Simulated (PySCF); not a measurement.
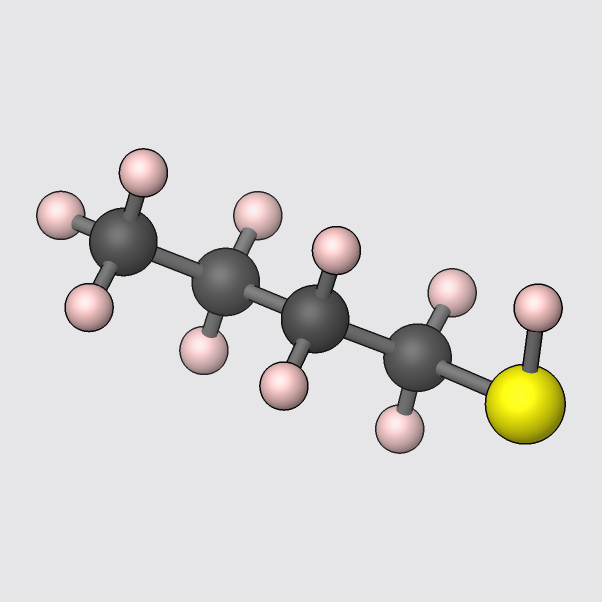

The picture shows a molecular structure as a ball-and-stick model. Every bond is drawn as one stick, whatever its order. Colours: carbon dark grey, sulfur yellow, hydrogen pink.

Computed geometry: GFN2-xTB optimisation. No frequency run is at hand to confirm it as a minimum.

**Which formula does it have?**

C4H10S, 15 atoms: 4 carbon, 10 hydrogen and 1 sulfur.

**Name functional groups in it.**

Among them: thiol.

The parts below concern this one geometry. Atoms keep their numbers from picture to picture.

**Geometry**

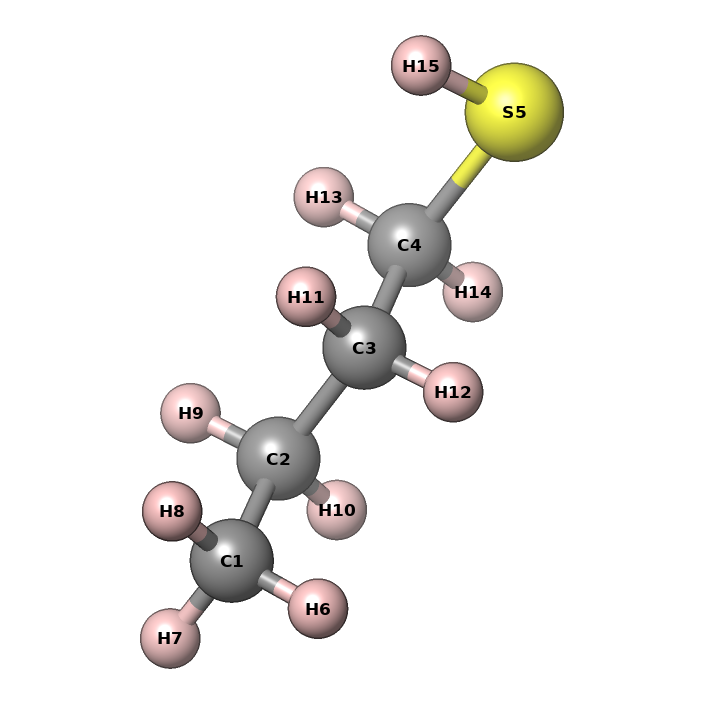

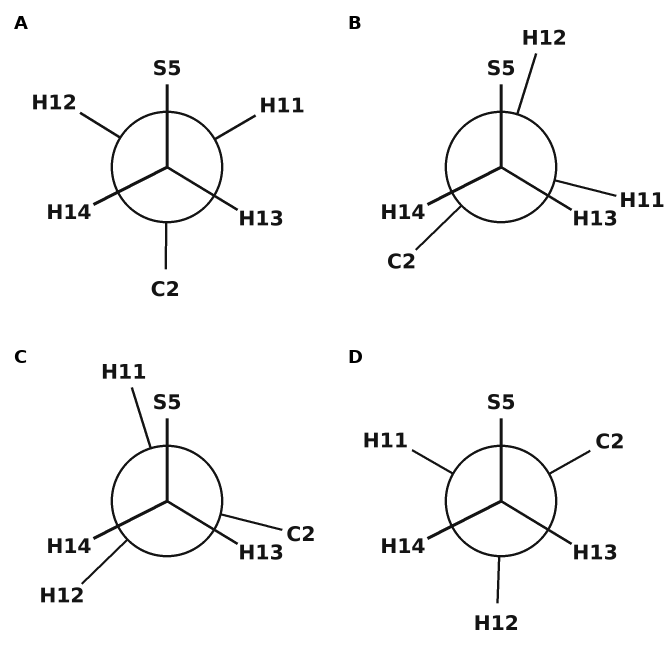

Depth is shown by fading: the farther an atom, the more it takes the colour of the background. Bonds that would overlap in a projection are set slightly apart. No frequency run is at hand to confirm it as a minimum.

**Which Newman projection shows the view along C4–C3, with C4 in front?**

A. The torsion angle S5–C4–C3–C2 is −179°, antiperiplanar (anti).

**Bond orders**

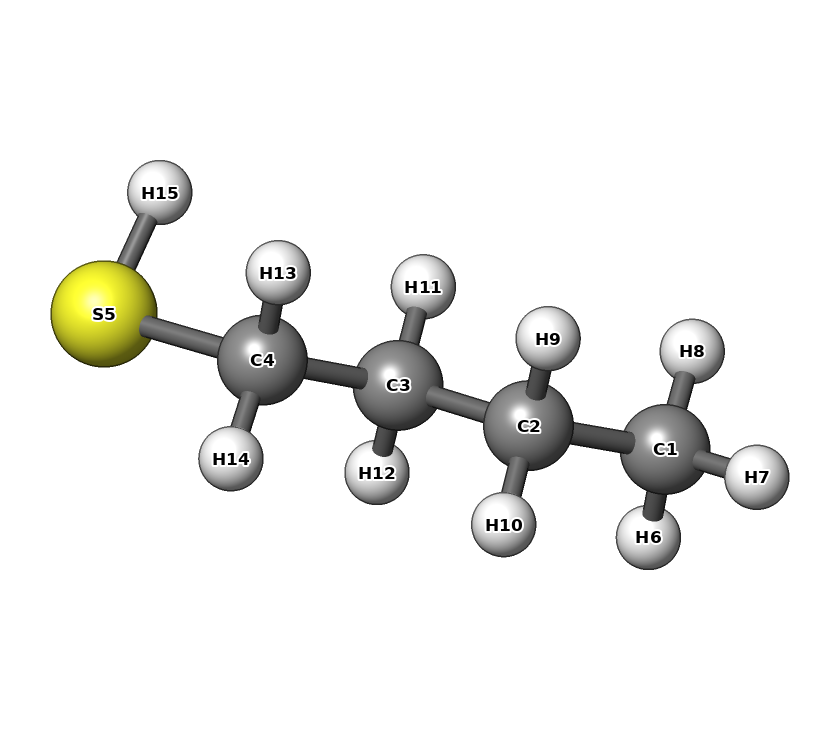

The thickness of each stick grows with its Mayer bond order. No frequency run is at hand to confirm it as a minimum. Computed with PBE0/pcSseg-1 (PySCF 2.14.0).

List the Mayer bond orders of C1–C2, C1–H6, C1–H7, C1–H8, C2–C3, C2–H9, C2–H10, C3–C4, C3–H11, C3–H12, C4–S5, C4–H13, C4–H14, S5–H15.

```
  bond  Mayer order  length (Å)
 C1–C2         1.06       1.524
 C1–H6         0.97       1.088
 C1–H7         0.97       1.087
 C1–H8         0.97       1.088
 C2–C3         1.02       1.528
 C2–H9         0.95       1.093
C2–H10         0.95       1.092
 C3–C4         1.01       1.520
C3–H11         0.95       1.094
C3–H12         0.95       1.092
 C4–S5         1.03       1.827
C4–H13         0.94       1.091
C4–H14         0.94       1.090
S5–H15         0.94       1.332
```

**Electronic properties**

No frequency run is at hand to confirm it as a minimum. Properties computed with PBE0/pcSseg-1, gas phase (PySCF 2.14.0).

Computed properties:

- dipole moment: 1.93 D
- HOMO energy (Kohn–Sham orbital): −6.70 eV
- LUMO energy (Kohn–Sham orbital): 0.70 eV
- HOMO–LUMO gap: 7.40 eV

**NMR shielding**

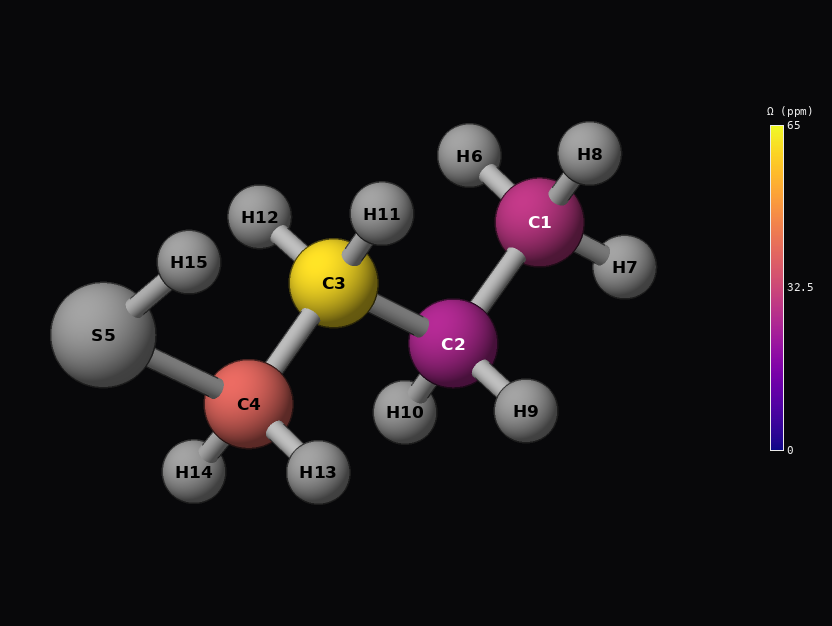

The C atoms are coloured by the span of their shielding tensor. No frequency run is at hand to confirm it as a minimum. Method: GIAO PBE0/pcSseg-1 NMR shielding, non-relativistic, gas phase (PySCF 2.14.0). Principal shieldings σ11 ≤ σ22 ≤ σ33, span Ω = σ33 − σ11, skew κ = 3(σiso − σ22)/Ω.

**Which C atom has the most anisotropic shielding?**

C3, with a span of 61 ppm.

Give the shielding tensors of the C atoms.

```tsv
atom	σ11	σ22	σ33	σiso	Ω	κ
C1	158.6	163.6	187.7	169.9	29.1	0.66
C2	146.8	157.0	172.6	158.8	25.8	0.21
C3	114.5	135.2	175.1	141.6	60.5	0.32
C4	134.0	156.2	173.6	154.6	39.6	−0.12
```

Shieldings and span in ppm.

**Charges**

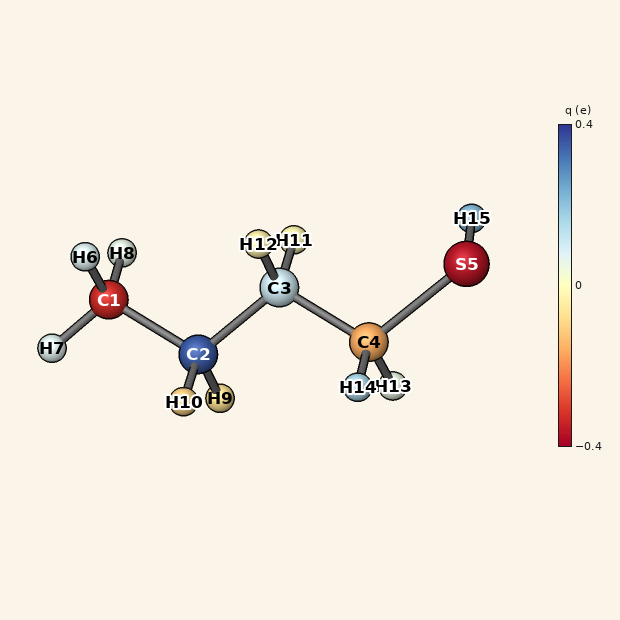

Atoms are coloured by their ESP-fitted charges. No frequency run is at hand to confirm it as a minimum. Method: PBE0/pcSseg-1, gas phase (PySCF 2.14.0).

**Which atom carries the highest charge (most positive or least negative)?**

C2 (0.35 e).

**And the lowest?**

S5 (−0.36 e).

List the ESP-fitted charges.

```tsv
atom	value (e)
C1	−0.33
C2	0.35
C3	0.10
C4	−0.16
S5	−0.36
H6	0.07
H7	0.07
H8	0.06
H9	−0.08
H10	−0.10
H11	−0.02
H12	−0.04
H13	0.05
H14	0.16
H15	0.21
```

Time and hardware: the PBE0/pcSseg-1 NMR shielding run behind this (15 atoms in its input) took 14 s of wall time on one thread (processor not recorded).
